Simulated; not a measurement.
**CH5AlGeO (SMILES O=[CH][GeH2][AlH2]) at HF/STO-3G**

Aim: the vertical singlet–triplet gap of CH5AlGeO at HF/STO-3G, from 2 runs. 

The results are computed with an electronic-structure code.

72 further runs of the same task are left out: 72 set aside as unsound or not needed. Runs told in other sessions of the task aren't counted.

## Step 1: The system as given

CH5AlGeO: 9 atoms, total charge 0, spin state singlet. As SMILES, `O=[CH][GeH2][AlH2]`. Geometry: relaxed at PBE0-D4/def2-TZVP. This is one conformer, not always the lowest.

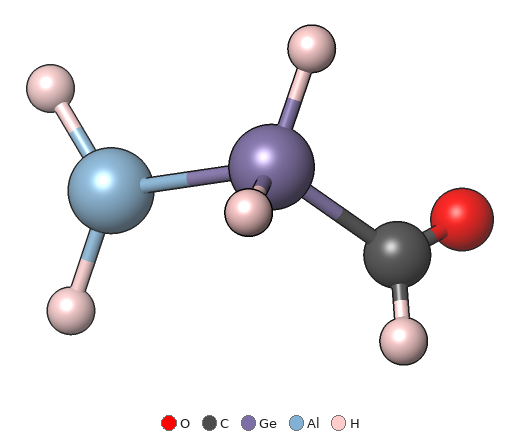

The structure, seen from a chosen angle (oxygen red, carbon dark grey, germanium purple, aluminium light blue, hydrogen pink).

## Step 2: The energy at HF/STO-3G

Contents of run.yaml:

```yaml
crystal:
  periodic: [false, false, false]
  atoms:
    - {symbol: O, position_ang: [-0.559900, 0.933700, -2.383700]}
    - {symbol: C, position_ang: [0.288100, 0.366900, -1.753500]}
    - {symbol: Ge, position_ang: [0.548000, 0.626500, 0.225200]}
    - {symbol: Al, position_ang: [-0.849600, -1.010200, 1.461300]}
    - {symbol: H, position_ang: [0.962400, -0.366200, -2.257100]}
    - {symbol: H, position_ang: [0.229300, 2.100100, 0.528800]}
    - {symbol: H, position_ang: [2.052000, 0.385500, 0.486200]}
    - {symbol: H, position_ang: [-0.703300, -2.549400, 1.107400]}
    - {symbol: H, position_ang: [-1.878600, -0.533100, 2.568200]}
basis:
  gaussian:
    orbitals: STO-3G
total_charge: 0
hamiltonian:
  xc: hf
accuracy: high
output:
  orbitals: {seedname: orbitals}
```

Launch:

```console
dft run run.yaml --threads 1 --pin off --max-ram 2610MiB --events-out events.jsonl --progress --plain --runs-dir runs
```

Output:

```text
Warning: RAYON_NUM_THREADS=1 ignored (pool sized by the plan → 1); use --threads N
Functional definition: HF
  name "HF"
  exchange = exact_x
  correlation = 0
740 factors; integrals over basis functions are off by at most 5.7e-9 eV
mean field evaluation 1: about -65436.4551 eV, gradient 3.3e1 eV
mean field evaluation 2: about -65436.5220 eV, gradient 3.3e1 eV
mean field evaluation 4: about -65440.5439 eV, gradient 2.8e0 eV
mean field evaluation 8: about -65440.6129 eV, gradient 5.3e-5 eV
mean field -65440.60914351 eV, -2404.8980287859 hartree, gradient 8.9e-8 eV, S^2 0.000000; 0 other end points of the search recorded, 0 dependent functions left out
reference -65440.60914351 eV, -2404.8980287859 hartree; 32, 32 occupied and 10, 10 virtual orbitals, 740 factors
Total energy: -65440.60914351 eV, -2404.8980287859 hartree
```

Run time: 0.61 s. Hardware: 1 thread of Arm Neoverse V2, shared host.

## Step 3: The triplet at the same level

Contents of molecule.yaml:

```yaml
crystal:
  periodic: [false, false, false]
  atoms:
    - {symbol: O, position_ang: [-0.559900, 0.933700, -2.383700]}
    - {symbol: C, position_ang: [0.288100, 0.366900, -1.753500]}
    - {symbol: Ge, position_ang: [0.548000, 0.626500, 0.225200]}
    - {symbol: Al, position_ang: [-0.849600, -1.010200, 1.461300]}
    - {symbol: H, position_ang: [0.962400, -0.366200, -2.257100]}
    - {symbol: H, position_ang: [0.229300, 2.100100, 0.528800]}
    - {symbol: H, position_ang: [2.052000, 0.385500, 0.486200]}
    - {symbol: H, position_ang: [-0.703300, -2.549400, 1.107400]}
    - {symbol: H, position_ang: [-1.878600, -0.533100, 2.568200]}
basis:
  gaussian:
    orbitals: STO-3G
output: {orbitals: {seedname: orbitals}}
accuracy: high
hamiltonian:
  xc: hf
magnetization:
  spin_polarized: true
  initial_magnetization: 2
```

Launch:

```console
dft run molecule.yaml --threads 1 --pin off --max-ram 2610MiB --events-out events.jsonl --progress --plain --runs-dir runs
```

Output:

```text
Warning: RAYON_NUM_THREADS=1 ignored (pool sized by the plan → 1); use --threads N
Functional definition: HF
  name "HF"
  exchange = exact_x
  correlation = 0
740 factors; integrals over basis functions are off by at most 5.7e-9 eV
mean field evaluation 1: about -65432.7401 eV, gradient 2.0e1 eV
mean field evaluation 2: about -65432.8406 eV, gradient 2.0e1 eV
mean field evaluation 4: about -65438.0475 eV, gradient 4.5e0 eV
mean field evaluation 8: about -65438.6609 eV, gradient 2.3e-1 eV
mean field evaluation 16: about -65438.6605 eV, gradient 1.8e-8 eV
mean field evaluation 32: about -65436.3413 eV, gradient 1.6e0 eV
mean field -65438.66053993 eV, -2404.8264189253 hartree, gradient 1.8e-8 eV, S^2 2.006158; 0 other end points of the search recorded, 0 dependent functions left out
reference -65438.66053993 eV, -2404.8264189253 hartree; 33, 31 occupied and 9, 11 virtual orbitals, 740 factors
Total energy: -65438.66053993 eV, -2404.8264189253 hartree
```

It took 1.2 s on 1 thread of Arm Neoverse V2, shared host; peak memory 0.12 GiB.

## Step 4: Results

At HF/STO-3G:

| quantity | value |
| --- | --- |
| singlet: total energy | -2404.89803 Eh |
| singlet: HOMO energy | -6.92 eV |
| singlet: LUMO energy | 7.64 eV |
| singlet: HOMO–LUMO gap | 14.57 eV |
| triplet: total energy | -2404.82642 Eh |
| triplet: HOMO energy (highest over α and β) | -4.79 eV |
| triplet: LUMO energy (lowest over α and β) | 6.91 eV |
| triplet: ⟨S²⟩ | 2.006 |
| vertical energy of the triplet above the singlet | 1.949 eV |

**Reading.** At this shape the triplet lies 1.95 eV (188 kJ/mol) above the singlet. In a minimal basis such a difference can be off by several eV, whatever the method.
